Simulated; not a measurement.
**CH3Cl2CuSi: density, localisation and related maps**

```yaml
atoms:
  - { symbol: C, position_ang: [-1.1489, -0.3145, 0.3106] }
  - { symbol: Cl, position_ang: [-0.2780, -1.5368, -2.5038] }
  - { symbol: Cl, position_ang: [-3.3775, -1.9832, -1.2458] }
  - { symbol: Cu, position_ang: [-0.6909, -3.7770, 0.2105] }
  - { symbol: Si, position_ang: [-1.3405, -1.8806, -0.7172] }
  - { symbol: H, position_ang: [-1.7399, -0.3950, 1.2449] }
  - { symbol: H, position_ang: [-1.5112, 0.5582, -0.2701] }
  - { symbol: H, position_ang: [-0.0833, -0.1556, 0.5711] }
```

Geometry: PBE-D3(BJ)/def2-SVP.

Computed with isolated molecule in a Gaussian basis; Kohn-Sham density functional theory, functional PBE0.

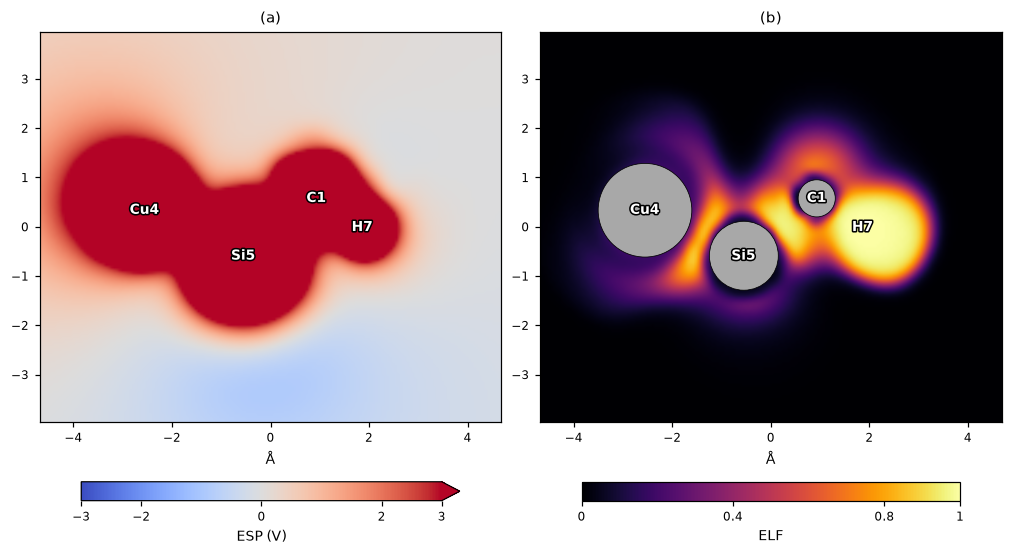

Figure 1. (a) molecular electrostatic potential; (b) ELF on the plane of atoms C1, Si5 and Cu4. Grey discs cover the atomic cores in the ELF map.

Question: What does the map show?

Answer:
- Atoms in the plane: C, Cu, Si and H.
- C–Si (1.88 Å): the ELF peaks at about 0.95 between the atoms (a covalent bond).
- Cu–Si (2.21 Å): the ELF peaks at about 0.85 between the atoms.
- C–H (1.11 Å): the ELF climbs to about 1 towards the hydrogen, as it does in any bond to H; a covalent bond by its length.
- In this plane, outside the dense part of the molecule, the potential is most negative (−0.9 V) near Cl3, which lies off the plane.

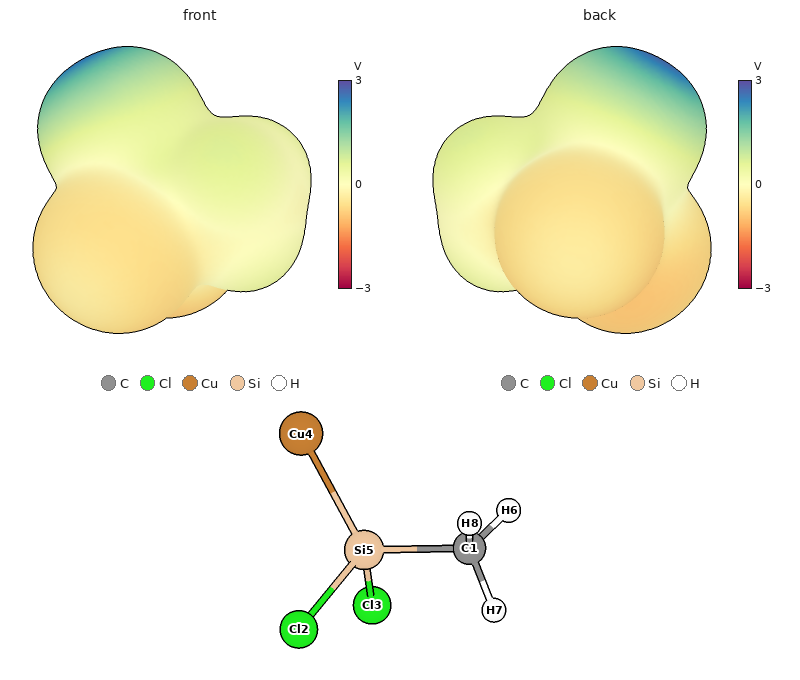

Figure 2. The electrostatic potential painted on the density surface at 0.001 e/bohr³, seen from the front and from behind; red is negative and blue positive. The bare structure is drawn below in the same view.

Question: Where is the surface potential most negative and most positive?

Answer: The most negative region (about −0.9 V) lies over Cl2 and Cl3, the most positive (about +2.6 V) over Cu4.

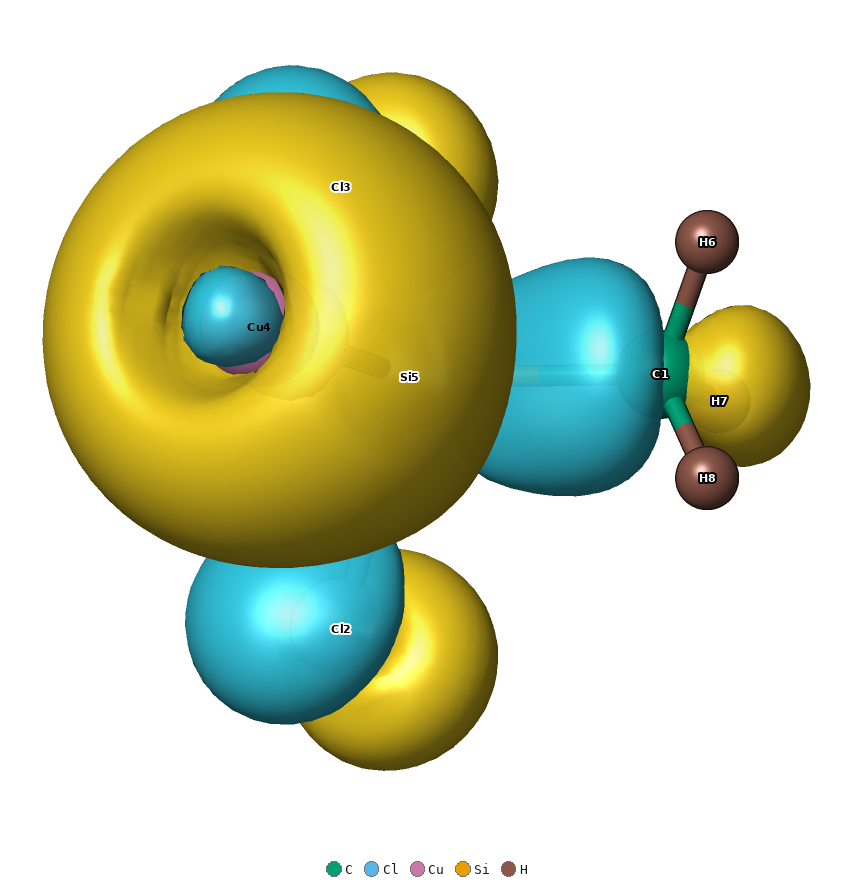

Figure 3. The HOMO at ±0.08 Å⁻³ᐟ² (yellow and cyan are the two phases), seen from one side.

Question: Where does this orbital lie, and at what energy?

Answer: It lies mainly on Cu4 (about 50 %), Si5 (about 20 %), Cl3 (about 10 %), Cl2 (about 10 %) and C1 (about 5 %). Its energy is −6.85 eV.

The run behind this (8 atoms in its input) needed 16 s of wall time on 2 threads of Arm Neoverse V1. Launch command: `dft run input.yaml --threads 2 --pin off --max-ram 4350MiB --events-out events.jsonl --progress --plain --runs-dir runs`. The host was shared, so the time is rough. The program was a development build.
